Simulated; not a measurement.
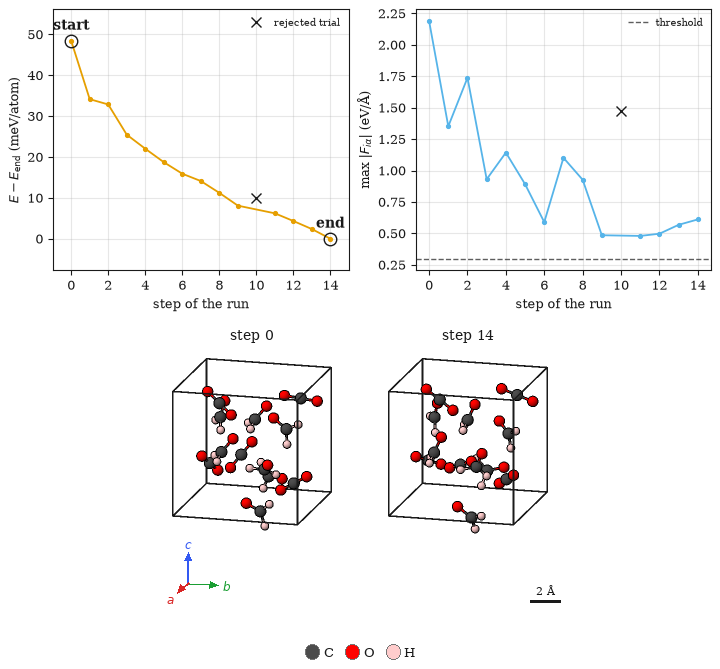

First and last geometry of a relaxation of an amorphous cell of composition H12C11O16, with the history of the run. The picture is a ball-and-stick view of the cell of the calculation (origin shifted), seen slightly off an axis.

The cell holds 5 CO2 + 6 H2CO. The run prepares the start of a later molecular dynamics calculation, from a guessed geometry.

Method: DFT LDA, scalar-relativistic, plane waves, PAW.

Input file:
```yaml
accuracy: low
crystal:
  lattice:
    - [8.862095, 0.0, 0.0]
    - [0.0, 8.862095, 0.0]
    - [0.0, 0.0, 8.862095]
  atoms:
    - { symbol: C, position: [0.0853455, 0.533629, 0.3060861] }
    - { symbol: O, position: [0.0885963, 0.6659736, 0.2933068] }
    - { symbol: O, position: [0.0820947, 0.4012843, 0.3188654] }
    - { symbol: C, position: [0.1040754, 0.8081749, 0.7396585] }
    - { symbol: O, position: [0.2038032, 0.7711259, 0.8194753] }
    - { symbol: O, position: [0.0043477, 0.845224, 0.6598416] }
    - { symbol: C, position: [0.5775786, 0.0124042, 0.3589107] }
    - { symbol: O, position: [0.5457075, -0.0902552, 0.4372323] }
    - { symbol: O, position: [0.6094496, 0.1150635, 0.2805891] }
    - { symbol: C, position: [0.4240321, 0.5681119, 0.7149904] }
    - { symbol: O, position: [0.3970364, 0.4573571, 0.6464807] }
    - { symbol: O, position: [0.4510279, 0.6788667, 0.7835002] }
    - { symbol: C, position: [0.415675, 0.1443773, 0.9130466] }
    - { symbol: O, position: [0.3941706, 0.2247324, 1.0168233] }
    - { symbol: O, position: [0.4371795, 0.0640222, 0.80927] }
    - { symbol: O, position: [0.1554436, 0.9411454, 0.2622204] }
    - { symbol: C, position: [0.1553065, 0.90568, 0.1291888] }
    - { symbol: H, position: [0.06083, 0.8432679, 0.07731] }
    - { symbol: H, position: [0.2496509, 0.9339352, 0.0529441] }
    - { symbol: O, position: [0.601126, 0.453827, 0.2777527] }
    - { symbol: C, position: [0.6345744, 0.5657719, 0.2049188] }
    - { symbol: H, position: [0.673674, 0.6708812, 0.2591014] }
    - { symbol: H, position: [0.6276893, 0.5684774, 0.0805896] }
    - { symbol: O, position: [0.725723, 0.2684347, 0.6132929] }
    - { symbol: C, position: [0.7657647, 0.3918977, 0.5673718] }
    - { symbol: H, position: [0.8157583, 0.4776133, 0.6426444] }
    - { symbol: H, position: [0.7543356, 0.4250902, 0.4478724] }
    - { symbol: O, position: [0.8969185, 0.4854707, 0.9786846] }
    - { symbol: C, position: [0.7891258, 0.430679, 0.9128529] }
    - { symbol: H, position: [0.7049573, 0.5008274, 0.85363] }
    - { symbol: H, position: [0.7694783, 0.3077604, 0.908673] }
    - { symbol: O, position: [0.8573836, 0.1971428, 0.1599418] }
    - { symbol: C, position: [0.8913354, 0.1131662, 0.0562575] }
    - { symbol: H, position: [0.8085666, 0.0369452, 0.002852] }
    - { symbol: H, position: [1.0068035, 0.1085089, 0.0098042] }
    - { symbol: O, position: [0.0631176, 0.3768819, 0.6442207] }
    - { symbol: C, position: [0.0035481, 0.2528777, 0.6387774] }
    - { symbol: H, position: [-0.0309025, 0.2005423, 0.5311361] }
    - { symbol: H, position: [-0.0193731, 0.1857839, 0.7411762] }
basis:
  ecutwfc: 420.0
kpoints:
  mp_grid: { grid: [1, 1, 1] }
hamiltonian:
  xc: lda
scf:
  occupations: { method: fermi_dirac, width: 0.05 }
  lower_state_search: "off"
relax:
  f_tol: 0.3
  max_steps: 15
  adjacent_minimum: "off"
```

Command:
```bash
dft run input.yaml --threads 1 --pin off --max-ram 3072MiB --backend cpu --events-out ev --progress --plain --runs-dir out
```

Read the history and describe the run.

The relaxation stopped without meeting its thresholds, so the last structure isn't shown to be converged. It used up its limit of 15 steps. The atom that moves furthest is O14 (1.69 Å along [2 1 −2]). By element the largest moves are O 1.69 Å, H 1.28 Å, C 0.91 Å. The cell stays as it was. Some distances before and after: C25–H27 1.104 → 1.137 Å, C17–H18 1.104 → 1.125 Å, O16–C17 1.220 → 1.203 Å, C10–O11 1.179 → 1.164 Å. Bond angles that change, for instance: O24–C25–H26 122.2° → 119.0°, H26–C25–H27 115.7° → 117.9°. The energy falls by 48.4 meV per atom in 13 accepted moves (14 points after the start). Largest force component: 2.2 eV/Å at the start, 0.61 eV/Å at the end. The line search rejected the trial step at point 10 of the run, counted from 0.

```json
{"step": "0", "E − E(0), meV/atom": "0.00", "largest force component, eV/Å": "2.1902", "note": ""}
{"step": "1", "E − E(0), meV/atom": "-14.28", "largest force component, eV/Å": "1.3523", "note": ""}
{"step": "2", "E − E(0), meV/atom": "-15.58", "largest force component, eV/Å": "1.7384", "note": ""}
{"step": "3", "E − E(0), meV/atom": "-22.97", "largest force component, eV/Å": "0.9311", "note": ""}
{"step": "4", "E − E(0), meV/atom": "-26.41", "largest force component, eV/Å": "1.1432", "note": ""}
{"step": "5", "E − E(0), meV/atom": "-29.70", "largest force component, eV/Å": "0.8921", "note": ""}
{"step": "6", "E − E(0), meV/atom": "-32.53", "largest force component, eV/Å": "0.5900", "note": ""}
{"step": "7", "E − E(0), meV/atom": "-34.32", "largest force component, eV/Å": "1.1019", "note": ""}
{"step": "8", "E − E(0), meV/atom": "-37.21", "largest force component, eV/Å": "0.9272", "note": ""}
{"step": "9", "E − E(0), meV/atom": "-40.33", "largest force component, eV/Å": "0.4856", "note": ""}
{"step": "10", "E − E(0), meV/atom": "-38.55", "largest force component, eV/Å": "1.4707", "note": "rejected"}
{"step": "11", "E − E(0), meV/atom": "-42.21", "largest force component, eV/Å": "0.4803", "note": ""}
{"step": "12", "E − E(0), meV/atom": "-44.10", "largest force component, eV/Å": "0.4978", "note": ""}
{"step": "13", "E − E(0), meV/atom": "-46.07", "largest force component, eV/Å": "0.5686", "note": ""}
{"step": "14", "E − E(0), meV/atom": "-48.44", "largest force component, eV/Å": "0.6115", "note": ""}
```

Limits of the set-up: the program's low-accuracy preset was used.

Cost: the LDA relaxation behind this (39 atoms in its input) lasted 71 s of wall time on one thread of Arm Neoverse V1, with a peak memory of 0.51 GiB. The host was shared, so the time is rough. The program was a development build.
